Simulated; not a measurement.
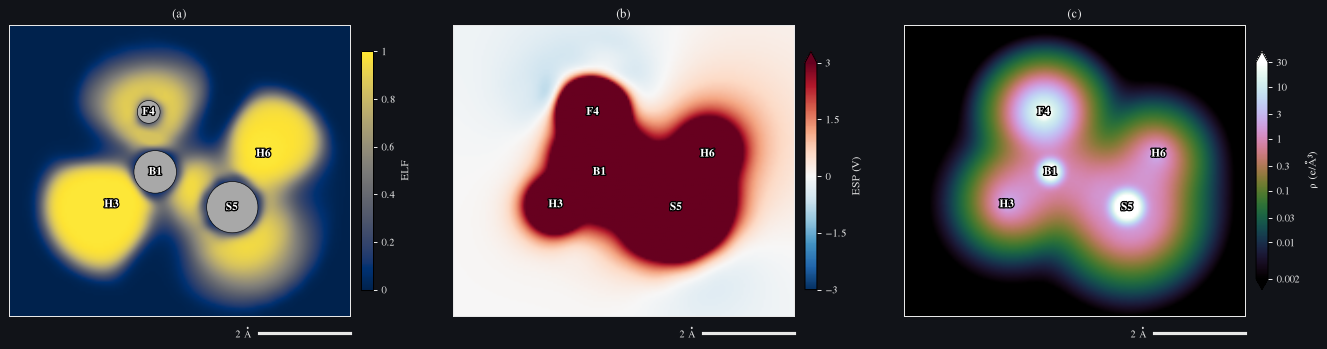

BFH₂S···H₂. (a) electron localisation function; (b) electrostatic potential; (c) total electron density on the plane of atoms H3, B1 and S5. Grey discs cover the atomic cores in the ELF map.

Not at a stationary point (largest force 1.8 eV/Å).

These are results of RKS B3LYP/def2-SVP, not measurements.

Input

```
crystal:
  periodic: [false, false, false]
  atoms:
    - { symbol: B, position_ang: [0.0, 0.0, 0.0] }
    - { symbol: H, position_ang: [0.0, 0.0, 1.54] }
    - { symbol: H, position_ang: [1.0305, 0.0, -0.595] }
    - { symbol: F, position_ang: [-1.1431, 0.0, -0.66] }
    - { symbol: S, position_ang: [0.0915, -2.0763, 0.6906] }
    - { symbol: H, position_ang: [-0.666, -2.8867, -0.1635] }
    - { symbol: H, position_ang: [0.0385, -0.8742, 1.6662] }
basis:
  gaussian: { orbitals: def2-SVP }
hamiltonian:
  xc: b3lyp
relax:
  f_tol: 0.15
  max_steps: 25
  restrain:
    - { distance: [0, 4], at: 1.89, k: 30.0 }
    - { distance: [6, 1], at: 0.66, k: 30.0 }
    - { distance: [0, 1], at: 2.39, k: 30.0 }
    - { distance: [6, 4], at: 2.6, k: 30.0 }
output:
  orbitals: {}
```

Run with:

```sh
dft run input.yaml --threads 1 --pin off --max-ram 2048MiB --backend cpu --events-out ev --progress --plain --runs-dir out
```

The fields are those of the run's last geometry, not of the input's.

### Read the bonding off the picture.

- The section cuts through B, H, F and S sites.
- B–F (1.32 Å): the density is about 2.2 e/Å³ at the midpoint; the ELF peaks at about 0.85 between the atoms (a shared but strongly polarised pair).
- B–S (1.86 Å): ρ is about 1.1 e/Å³ halfway, with its minimum of 0.98 e/Å³ about 0.6 Å from B; the ELF peaks at about 0.95 between the atoms, as expected for a shared electron pair.
- B–H (1.20 Å): ρ is about 1.3 e/Å³ halfway; the ELF climbs to about 1 towards the hydrogen, as it does in any bond to H (an ordinary covalent bond to hydrogen).
- S–H (1.35 Å): ρ is about 1.4 e/Å³ halfway; the ELF climbs to about 1 towards the hydrogen.
- The ELF also peaks beside S5 and F4, away from the bonds: lone-pair regions.
- Outside the dense part of the complex the potential is most negative (−0.8 V) near F4.

The B3LYP/def2-SVP relaxation behind this (7 atoms in its input) took 24 s of wall time on one thread of Intel Xeon Platinum 8259CL (Skylake/Cascade Lake), with a peak memory of 0.14 GiB. The host was shared with other jobs. The program was a development build.
